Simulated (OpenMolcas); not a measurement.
# Single-point calculation, with input and output: HfCl₄ (part 1 of 2)

System: HfCl₄.
Method: CASPT2/ANO-R1, sfX2C (OpenMolcas 26.06).

The geometry comes from this level: GFN2-xTB.

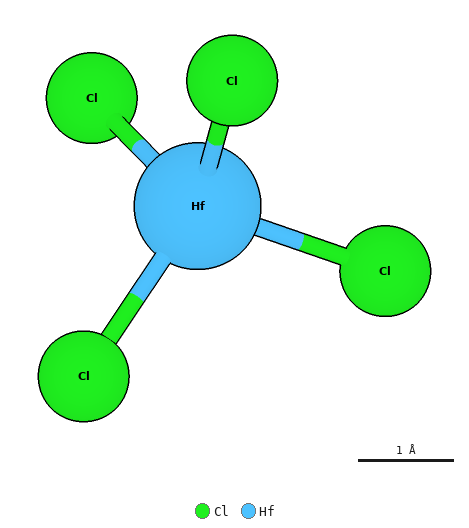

**Figure 1.** The input geometry (ball-and-stick view, seen at a tilt). Sticks mark near contacts. Bond lengths as drawn: Cl–Hf 2.24 Å.

**Input file**
```
>>> EXPORT MOLCAS_PRINT=2

&gateway
  coord
  5
  bohr
  Cl    -0.10803564    -0.40324866     4.22176155
  Hf     0.01139505    -0.00300466     0.00245664
  Cl     2.76221268    -2.78409570    -1.63208086
  Cl    -3.86097503    -0.74545916    -1.56165077
  Cl     1.19542185     3.93580819    -1.03048655
  basis = ANO-R1
  group = NoSym
  ricd

&seward

&rasscf
  fileorb = $CurrDir/step2.RasOrb
  spin = 1
  nactel = 8 0 0
  inactive = 66
  ras2 = 9
  orblisting = Nothing
  orbappear = Compact

&caspt2
  shift = 0.4
```

Hardware: 1 thread of Arm Neoverse V2, 24 GiB of memory available, shared host.

Command:
```bash
export MOLCAS_MEM=1860
pymolcas step7.inp > step7.log
```

**Log**
```
--- Start Module: gateway ---

                                              &GATEWAY

                       available to each process: 1.9 GB of memory, 1 thread

++    Symmetry information:
      ---------------------

                    Character Table for C1

                             E
                    a        1  x, y, xy, Rz, z, xz, Ry, yz, Rx, I
--

++    Basis set information:
      ----------------------

      Basis set label: CL.ANO-R...4S3P1D.

      Electronic valence basis set:
      ------------------
      Associated Effective Charge  17.000000 au
      Associated Actual Charge     17.000000 au
      Nuclear Model: Finite nucleus - Gaussian distribution
        Gaussian exponent, Xi/bohr**(-2):  3.84638E+08

      Shell  nPrim  nBasis  Cartesian Spherical Contaminant
         s      17       4        X
         p      11       3        X
         d       7       1                 X

      Basis set label: HF.ANO-R...7S5P4D2F.

      Electronic valence basis set:
      ------------------
      Associated Effective Charge  72.000000 au
      Associated Actual Charge     72.000000 au
      Nuclear Model: Finite nucleus - Gaussian distribution
        Gaussian exponent, Xi/bohr**(-2):  1.50087E+08

      Shell  nPrim  nBasis  Cartesian Spherical Contaminant
         s      25       7        X
         p      20       5        X
         d      15       4                 X
         f      10       2                 X

      Basis set label: CL.ANO-R...4S3P1D.

      Electronic valence basis set:
      ------------------
      Associated Effective Charge  17.000000 au
      Associated Actual Charge     17.000000 au
      Nuclear Model: Finite nucleus - Gaussian distribution
        Gaussian exponent, Xi/bohr**(-2):  3.84638E+08

      Shell  nPrim  nBasis  Cartesian Spherical Contaminant
         s      17       4        X
         p      11       3        X
         d       7       1                 X
--

++    Molecular structure info:
      -------------------------

                    ************************************************
                    **** Cartesian Coordinates / bohr, angstrom ****
                    ************************************************

     Center  Label                x              y              z                     x              y              z
        1      CL1             -0.108036      -0.403249       4.221762             -0.057170      -0.213390       2.234060
        2      HF2              0.011395      -0.003005       0.002457              0.006030      -0.001590       0.001300
        3      CL3              2.762213      -2.784096      -1.632081              1.461700      -1.473280      -0.863660
        4      CL4             -3.860975      -0.745459      -1.561651             -2.043140      -0.394480      -0.826390
        5      CL5              1.195422       3.935808      -1.030487              0.632590       2.082740      -0.545310

                    ***************************************
                    *    InterNuclear Distances / bohr    *
                    ***************************************

               1 CL1           2 HF2           3 CL3           4 CL4           5 CL5
    1 CL1      0.000000
    2 HF2      4.239928        0.000000
    3 CL3      6.940766        4.239478        0.000000
    4 CL4      6.902863        4.241806        6.930196        0.000000
    5 CL5      6.936319        4.240653        6.926316        6.911118        0.000000

                    *******************************************
                    *    InterNuclear Distances / angstrom    *
                    *******************************************

               1 CL1           2 HF2           3 CL3           4 CL4           5 CL5
    1 CL1      0.000000
    2 HF2      2.243673        0.000000
    3 CL3      3.672895        2.243435        0.000000
    4 CL4      3.652838        2.244667        3.667302        0.000000
    5 CL5      3.670542        2.244057        3.665249        3.657206        0.000000
--

            Nuclear Potential Energy           1405.00264095 au

--- Stop Module: gateway /rc=_RC_ALL_IS_WELL_ ---
--- Module gateway spent 15 seconds ---

--- Start Module: seward ---

                                              &SEWARD

                       available to each process: 1.9 GB of memory, 1 thread

               SEWARD will generate:
                  Multipole Moment integrals up to order  2
                  Kinetic Energy integrals
                  Nuclear Attraction integrals (finite nuclei - Gaussian type)
                  One-Electron Hamiltonian integrals
                  Velocity integrals
                  Relativistic X2C integrals
                  Orbital angular momentum around (  0.0052  -0.0014   0.0011 )
                  Velocity quadrupole around (  0.0052  -0.0014   0.0011 )
                  Atomic mean-field integrals
                  RI decomposed two-electron repulsion integrals stored Cholesky style
                   - acCD auxiliary basis
                   - CD Threshold:   1.00E-04

                   Integrals are discarded if absolute value <: 1.00E-14
                   Integral cutoff threshold is set to       <: 1.00E-16

            Nuclear Potential Energy           1405.00264095 au

      Basis set specifications :
      Symmetry species         a
      Basis functions          128

--- Stop Module: seward /rc=_RC_ALL_IS_WELL_ ---
--- Module seward spent 10 seconds ---

--- Start Module: rasscf ---

                                              &RASSCF

                       available to each process: 1.9 GB of memory, 1 thread

      Header of the ONEINT file:
      --------------------------

      OrdInt status: non-squared

      Cartesian coordinates in angstrom:
      -----------------------------------------------------
      No.  Label        X            Y            Z
      -----------------------------------------------------
       1   CL1       -0.05717000  -0.21339000   2.23406000
       2   HF2        0.00603000  -0.00159000   0.00130000
       3   CL3        1.46170000  -1.47328000  -0.86366000
       4   CL4       -2.04314000  -0.39448000  -0.82639000
       5   CL5        0.63259000   2.08274000  -0.54531000
      -----------------------------------------------------
      Nuclear repulsion energy = 1405.00264095

++    Wave function specifications:
      -----------------------------

      Number of closed shell electrons         132
      Number of electrons in active shells       8
      Max number of holes in RAS1 space          0
      Max nr of electrons in RAS3 space          0
      Number of inactive orbitals               66
      Number of active orbitals                  9
      Number of secondary orbitals              53
      Spin quantum number                      0.0
      State symmetry                             1
--

++    Orbital specifications:
      -----------------------

      Symmetry species                           1
                                                 a
      Frozen orbitals                            0
      Inactive orbitals                         66
      Active orbitals                            9
      RAS1 orbitals                              0
      RAS2 orbitals                              9
      RAS3 orbitals                              0
      Secondary orbitals                        53
      Deleted orbitals                           0
      Number of basis functions                128
--

++    CI expansion specifications:
      ----------------------------

      Number of CSFs                          5292
      Number of spin combinations             8001
      Number of determinants                 15876
      Number of root(s) required                 1
      Root chosen for geometry opt.              1
      CI root used                               1

      highest root included in the CI            1
      max. size of the explicit Hamiltonian    200
--

++    Optimization specifications:
      ----------------------------

      RASSCF algorithm: LK RI/DF
      Maximum number of macro iterations       200
      Maximum number of SX iterations          100
      Threshold for RASSCF energy            1.000E-08
      Threshold for max MO rotation          1.000E-01
      Threshold for max BLB element          1.000E-04
      Level shift parameter                  5.000E-01
      Make Quasi-Newton update
--

      The MO-coefficients are taken from the file:
      step2.RasOrb
      Title: RASSCF average (pseudo-natural) orbitals

      Total molecular charge    0.00

      ************************************************************************************************************************
      *                                            Wave function control section                                             *
      ************************************************************************************************************************

                                         RASSCF iterations: Energy and convergence statistics
                                         ----------------------------------------------------

          iter iter root      energy       change     param      element    value   shift minimum  type update hh:mm:ss
 Nr of preliminary CI iterations:   4
      Total energies have been shifted. Add               -16000.00 au
        1   1    5    1  -917.85072068    0.00E+00  -4.78E-05   42  71 1 -5.30E-05   0.00   0.00    SX    NO    0:00:01
        2   1    4    1  -917.85072068   -6.87E-09   1.90E-05   70 118 1 -5.99E-06   0.00   0.00    SX    NO    0:00:00
        3   1    4    1  -917.85072068   -4.26E-10  -6.36E-06   68  89 1  2.17E-06   0.00   0.00    SX    NO    0:00:00
        4   5    5    1  -917.85072119   -5.05E-07* -4.86E-05   41  74 1 -4.50E-05   0.00   0.00    SX    NO    0:00:00
        5   1    5    1  -917.85072119   -4.43E-09  -3.19E-05   41  94 1  9.46E-06   0.00   1.16    QN   YES    0:00:00
      Convergence after  5 iterations
        6   3    5    1  -917.85072119   -1.80E-09  -3.19E-05   48 128 1 -7.10E-06   0.00   1.16    QN   YES    0:00:00

      ************************************************************************************************************************
                                                      Wave function printout:
                       occupation of active orbitals, and spin coupling of open shells (u,d: Spin up or down)
      ************************************************************************************************************************

      Note: transformation to natural orbitals
      has been made, which may change the order of the CSFs.

      printout of CI-coefficients larger than  0.05 for root  1
      energy=  -16917.850721
      conf/sym  111111111     Coeff  Weight
             1  222200000   0.97373 0.94815
            31  222000020  -0.05502 0.00303
           230  uu2200d0d  -0.06712 0.00450

      Natural orbitals and occupation numbers for root  1
      sym 1:   1.965811   1.965818   1.997217   1.965203   0.022676   0.022673   0.019438   0.021727   0.019437
```

Timing: the OpenMolcas run behind this (5 atoms in its input) needed 42 s on one thread of Arm Neoverse V2. The machine was shared with other jobs.
